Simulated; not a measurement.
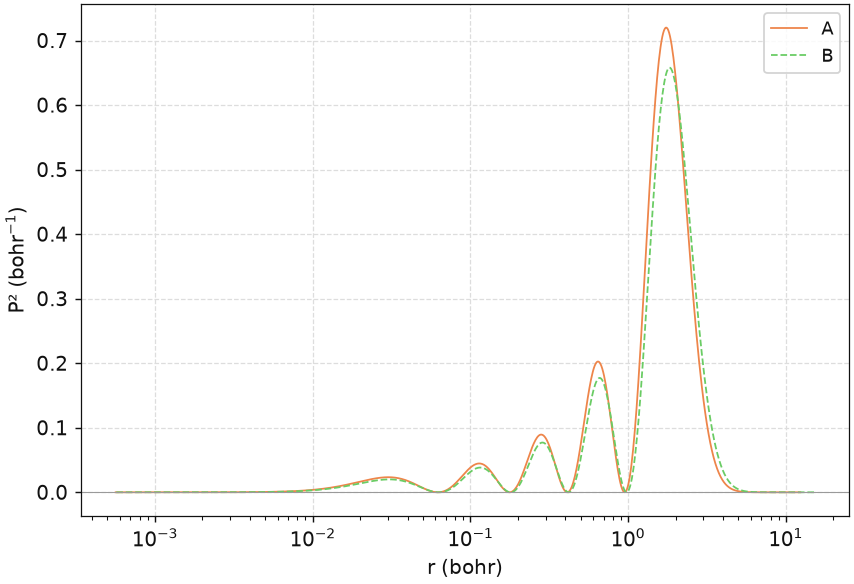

Two nuclei with the same 88 electrons, [Rn] 7s2, were computed: Ac⁺; Ra. Theory: scalar-relativistic Kohn-Sham, LDA (Slater exchange, VWN5 correlation), spin-polarised, spherical densities, finite nucleus (computed with the in-house radial solver).

The plot shows P² of the 6p down orbital in both runs (large components where relativistic).

> Which curve belongs to which run?

A is Ac⁺ (⟨r⟩ = 1.96 bohr, eigenvalue −27.2 eV); B is Ra (⟨r⟩ = 2.10 bohr, eigenvalue −16.7 eV). The larger nuclear charge pulls the orbital in.

Time and hardware: of two timed runs behind this, the shorter needed 10 s of wall time and the longer 11 s, on one thread (processor not recorded).
